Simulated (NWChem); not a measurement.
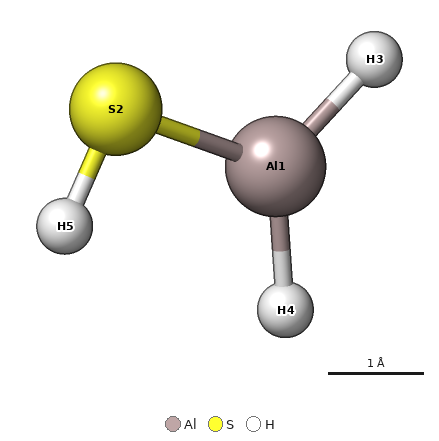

**Figure 1.** The input geometry (ball-and-stick view, seen at a tilt; atoms are numbered from 1 in the order of the input). Sticks mark near contacts. Bond lengths as drawn: Al–H 1.58 Å, Al–S 2.18 Å and H–S 1.34 Å.

## Single-point calculation of AlH₃S (charge +1)

System: AlH₃S, charge +1, multiplicity 2.
Method: r2SCAN/6-31+G*, UKS (NWChem 7.3.0).

The run did not end well. The geometry is that of the parent species in another charge or spin state. The geometry comes from this level: PBE0-D4/def2-TZVP.

The input:
```
start nw
memory total 2200 mb
charge 1
geometry noautosym nocenter noautoz
Al    -0.616100    -0.064200    -0.181700
S      1.129100    -0.343100     1.096600
H     -1.981700    -0.650100     0.351100
H     -0.441100     0.696000    -1.556400
H      1.959700     0.287800     0.249000
end
basis "ao basis" spherical bse
* library 6-31+G*
end
dft
xc r2scan
mult 2
grid fine
convergence energy 1e-08
iterations 100
mulliken
print low
end
task dft energy
```

Launched with:
```bash
nwchem nw.nw > nw.out
```

Output:
```
Northwest Computational Chemistry Package (NWChem) 7.3.0
             --------------------------------------------------------

           Job information
           ---------------

    nwchem branch   = 7.3.0
    use scalapack   = T
    input           = nw.nw
    prefix          = nw.
    data base       = ./nw.db
    status          = startup
    nproc           =        1

           Memory information
           ------------------

    heap     =     72089596 doubles =      550.0 Mbytes
    stack    =     72089601 doubles =      550.0 Mbytes
    global   =    144179200 doubles =     1100.0 Mbytes (distinct from heap & stack)
    total    =    288358397 doubles =     2200.0 Mbytes
    verify   = yes
    hardfail = no

           Directory information
           ---------------------

  0 permanent = .
  0 scratch   = .

                                NWChem Input Module
                                -------------------

 Scaling coordinates for geometry "geometry" by  1.889725989
 (inverse scale =  0.529177249)

                             Geometry "geometry" -> ""
                             -------------------------

 Output coordinates in angstroms (scale by  1.889725989 to convert to a.u.)

  No.       Tag          Charge          X              Y              Z
 ---- ---------------- ---------- -------------- -------------- --------------
    1 Al                  13.0000    -0.61610000    -0.06420000    -0.18170000
    2 S                   16.0000     1.12910000    -0.34310000     1.09660000
    3 H                    1.0000    -1.98170000    -0.65010000     0.35110000
    4 H                    1.0000    -0.44110000     0.69600000    -1.55640000
    5 H                    1.0000     1.95970000     0.28780000     0.24900000

      Atomic Mass
      -----------

      Al                26.981540
      S                 31.972070
      H                  1.007825

 Effective nuclear repulsion energy (a.u.)      73.8149050781

            Nuclear Dipole moment (a.u.)
            ----------------------------
        X                 Y               Z
 ---------------- ---------------- ----------------
    18.1285193536   -11.3204035346    26.8855095847

            XYZ format geometry
            -------------------
     5
 geometry
 Al                   -0.61610000    -0.06420000    -0.18170000
 S                     1.12910000    -0.34310000     1.09660000
 H                    -1.98170000    -0.65010000     0.35110000
 H                    -0.44110000     0.69600000    -1.55640000
 H                     1.95970000     0.28780000     0.24900000

 ==============================================================================
                                internuclear distances
 ------------------------------------------------------------------------------
       center one      |      center two      | atomic units |  angstroms
 ------------------------------------------------------------------------------
    2 S                |   1 Al               |     4.12184  |     2.18118
    3 H                |   1 Al               |     2.98315  |     1.57861
    4 H                |   1 Al               |     2.98692  |     1.58061
    5 H                |   2 S                |     2.53981  |     1.34401
 ------------------------------------------------------------------------------
                         number of included internuclear distances:          4
 ==============================================================================

 ==============================================================================
                                 internuclear angles
 ------------------------------------------------------------------------------
        center 1       |       center 2       |       center 3       |  degrees
 ------------------------------------------------------------------------------
    2 S                |   1 Al               |   3 H                |   116.54
    2 S                |   1 Al               |   4 H                |   118.86
    3 H                |   1 Al               |   4 H                |   124.60
    1 Al               |   2 S                |   5 H                |    93.72
 ------------------------------------------------------------------------------
                            number of included internuclear angles:          4
 ==============================================================================

 Summary of "ao basis" -> "" (spherical)
 ------------------------------------------------------------------------------
       Tag                 Description            Shells   Functions and Types
 ---------------- ------------------------------  ------  ---------------------
 *                          6-31+G*                   on all atoms

                                 NWChem DFT Module
                                 -----------------

                      Basis "ao basis" -> "ao basis" (spherical)
                      -----
  [basis functions not shown]

 Summary of "ao basis" -> "ao basis" (spherical)
 ------------------------------------------------------------------------------
       Tag                 Description            Shells   Functions and Types
 ---------------- ------------------------------  ------  ---------------------
 Al                         6-31+G*                 10       22   5s4p1d
 S                          6-31+G*                 10       22   5s4p1d
 H                          6-31+G*                  2        2   2s

  Caching 1-el integrals
   Time after variat. SCF:      0.7

     ---------------------------------------------
      Total Density - Mulliken Population Analysis
     ---------------------------------------------

    Atom       Charge   Shell Charges
 -----------   ------   -------------------------------------------------------
    1 Al  13    12.25   2.00  2.00  6.00  1.14  0.83  0.10 -0.02  0.05  0.03  0.11
    2 S   16    16.81   2.00  2.00  6.00  1.53  3.92  0.31  0.97  0.03  0.01  0.03
    3 H    1     0.68   0.31  0.37
    4 H    1     0.67   0.30  0.37
    5 H    1     0.59   0.34  0.25

     --------------------------------------------
      Spin Density - Mulliken Population Analysis
     --------------------------------------------

    Atom       Charge   Shell Charges
 -----------   ------   -------------------------------------------------------
    1 Al  13     0.39   0.00 -0.00  0.00  0.00  0.34  0.00  0.00 -0.00  0.03  0.02
    2 S   16     0.01   0.00 -0.00  0.00  0.00  0.01  0.00 -0.00  0.00 -0.00  0.00
    3 H    1     0.29   0.13  0.16
    4 H    1     0.30   0.14  0.16
    5 H    1     0.01   0.00  0.00
   Time prior to 1st pass:      0.7

           Memory utilization after 1st SCF pass:
           Heap Space remaining (MW):       37.07            37069396
          Stack Space remaining (MW):       72.09            72089004

   convergence    iter        energy       DeltaE   RMS-Dens  Diis-err    time
 ---------------- ----- ----------------- --------- --------- ---------  ------
 d= 0,ls=0.0,diis     1   -641.7315818844 -7.16D+02  3.84D-02  3.49D-01     3.9
                                                     3.23D-02  3.16D-01
 d= 0,ls=0.5,diis     2   -640.2638046312  1.47D+00  1.55D-02  1.66D+00     6.8
                                                     8.68D-03  1.28D+00
 d= 0,ls=0.5,diis     3   -641.1724400915 -9.09D-01  8.97D-03  7.90D-01     9.3
                                                     5.59D-03  6.12D-01
 d= 0,ls=0.5,diis     4   -641.5960848823 -4.24D-01  6.11D-03  3.47D-01    11.8
                                                     4.01D-03  2.73D-01
 d= 0,ls=0.5,diis     5   -641.7963743458 -2.00D-01  4.30D-03  1.29D-01    14.2
                                                     3.18D-03  1.07D-01
 d= 0,ls=0.5,diis     6   -641.8910351895 -9.47D-02  2.76D-03  3.78D-02    16.8
                                                     2.20D-03  3.47D-02
  Resetting Diis
 d= 0,ls=0.5,diis     7   -641.9265432103 -3.55D-02  1.60D-03  1.05D-02    19.2
                                                     1.43D-03  1.17D-02
 d= 0,ls=0.5,diis     8   -641.9390436431 -1.25D-02  1.47D-03  3.39D-03    21.7
                                                     1.68D-03  4.84D-03
 d= 0,ls=0.5,diis     9   -641.9458243356 -6.78D-03  7.99D-04  1.01D-03    24.2
                                                     8.42D-04  1.16D-03
 d= 0,ls=0.5,diis    10   -641.9476212061 -1.80D-03  5.50D-04  3.84D-04    26.7
                                                     4.86D-04  4.27D-04
 d= 0,ls=0.5,diis    11   -641.9483999369 -7.79D-04  3.75D-04  9.13D-05    29.1
                                                     3.49D-04  2.49D-04
 d= 0,ls=0.5,diis    12   -641.9488066879 -4.07D-04  2.78D-04  3.53D-05    31.7
                                                     2.67D-04  1.88D-04
 d= 0,ls=0.5,diis    13   -641.9490557545 -2.49D-04  2.11D-04  2.36D-05    34.3
                                                     2.17D-04  1.48D-04
 d= 0,ls=0.5,diis    14   -641.9492220890 -1.66D-04  1.85D-04  2.00D-05    36.9
                                                     1.84D-04  1.14D-04
 d= 0,ls=0.5,diis    15   -641.9493322116 -1.10D-04  1.13D-04  2.51D-05    39.4
                                                     1.53D-04  9.62D-05
 d= 0,ls=0.5,diis    16   -641.9494196255 -8.74D-05  1.26D-04  1.82D-05    42.0
                                                     1.20D-04  7.03D-05
 d= 0,ls=0.5,diis    17   -641.9494703991 -5.08D-05  8.18D-05  2.45D-05    44.5
                                                     1.05D-04  6.45D-05
 d= 0,ls=0.5,diis    18   -641.9495158247 -4.54D-05  5.04D-05  2.20D-05    47.2
                                                     9.56D-05  5.36D-05
 d= 0,ls=0.5,diis    19   -641.9495569038 -4.11D-05  6.14D-05  1.58D-05    49.9
                                                     8.55D-05  4.16D-05
 d= 0,ls=0.5,diis    20   -641.9495841979 -2.73D-05  4.02D-05  1.87D-05    52.5
                                                     8.09D-05  3.93D-05
 d= 0,ls=0.5,diis    21   -641.9496122737 -2.81D-05  2.19D-05  1.64D-05    55.2
                                                     7.84D-05  3.43D-05
 d= 0,ls=0.5,diis    22   -641.9496412398 -2.90D-05  1.42D-05  1.08D-05    57.8
                                                     7.78D-05  2.76D-05
 d= 0,ls=0.5,diis    23   -641.9496684907 -2.73D-05  6.97D-06  6.57D-06    60.5
                                                     7.83D-05  2.21D-05
 d= 0,ls=0.5,diis    24   -641.9496949332 -2.64D-05  3.54D-06  2.95D-06    63.1
                                                     7.93D-05  1.71D-05
 d= 0,ls=0.5,diis    25   -641.9497196536 -2.47D-05  1.45D-06  1.33D-06    65.7
                                                     8.00D-05  1.36D-05
 d= 0,ls=0.5,diis    26   -641.9497427039 -2.31D-05  1.09D-06  1.67D-06    68.3
                                                     8.12D-05  1.17D-05
 d= 0,ls=0.5,diis    27   -641.9497645871 -2.19D-05  2.66D-05  3.73D-06    71.0
                                                     8.27D-05  1.10D-05
 d= 0,ls=0.5,diis    28   -641.9497887519 -2.42D-05  2.12D-05  2.97D-06    73.8
                                                     8.41D-05  1.12D-05
 d= 0,ls=0.5,diis    29   -641.9498128546 -2.41D-05  1.12D-05  3.45D-06    76.6
                                                     8.41D-05  1.16D-05
 d= 0,ls=0.5,diis    30   -641.9498340521 -2.12D-05  8.78D-06  8.39D-06    79.2
                                                     8.68D-05  1.27D-05
 d= 0,ls=0.5,diis    31   -641.9498536325 -1.96D-05  5.78D-06  1.63D-05    81.5
                                                     8.86D-05  1.51D-05
 d= 0,ls=0.5,diis    32   -641.9498727535 -1.91D-05  1.14D-05  2.56D-05    84.1
                                                     8.91D-05  1.87D-05
 d= 0,ls=0.5,diis    33   -641.9498895511 -1.68D-05  1.34D-05  3.86D-05    86.8
                                                     9.05D-05  2.41D-05
 d= 0,ls=0.5,diis    34   -641.9499028671 -1.33D-05  2.55D-05  5.65D-05    89.5
                                                     9.27D-05  3.18D-05
 d= 0,ls=0.5,diis    35   -641.9499074068 -4.54D-06  1.88D-05  8.62D-05    92.2
                                                     9.43D-05  4.41D-05
```

What the run reported:

```json
{"quantity": "outcome", "value": "stopped at the time limit"}
{"quantity": "hardware", "value": "1 thread of Intel Xeon @ 2.50GHz (Skylake/Cascade Lake), 12 GiB of memory available, shared host"}
{"quantity": "wall time", "value": "93 s"}
{"quantity": "peak memory", "value": "0.11 GiB"}
```

The run was cut off by its time limit, so the output is incomplete.
